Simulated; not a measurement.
```sh
dft run in.yaml --threads 2 --pin off --events-out ev --progress --plain --max-ram 4352MiB
```

```yaml
crystal:
  periodic: [false, false, false]
  atoms:
    - {symbol: B, position_ang: [-0.969424, 0.913415, 0.346486]}
    - {symbol: C, position_ang: [0.305140, 0.974896, 1.052645]}
    - {symbol: Al, position_ang: [0.618836, -0.503049, 0.056789]}
    - {symbol: F, position_ang: [-2.120137, 1.579668, 0.274334]}
    - {symbol: H, position_ang: [-1.033027, -0.111889, -0.489539]}
    - {symbol: H, position_ang: [0.683617, 1.665506, 1.789048]}
    - {symbol: H, position_ang: [1.165697, -1.786165, -0.666071]}
basis:
  gaussian: {orbitals: def2-TZVPP}
hamiltonian: {xc: {name: B3LYP}, dispersion: d4}
```

Work out the structure from the coordinates.

It has 7 atoms: 1 carbon, 3 hydrogen, 1 aluminium, 1 boron and 1 fluorine (CH3AlBF). The point group is Cs. All atoms lie on one plane.

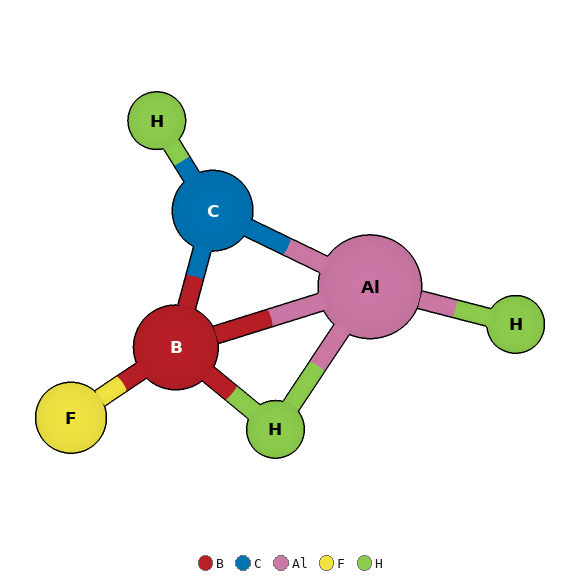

The B3LYP-D4/def2-TZVPP run behind this (7 atoms in its input) took 2 s of wall time on 2 threads of Arm Neoverse V2. The host was shared, and the program was a development build.
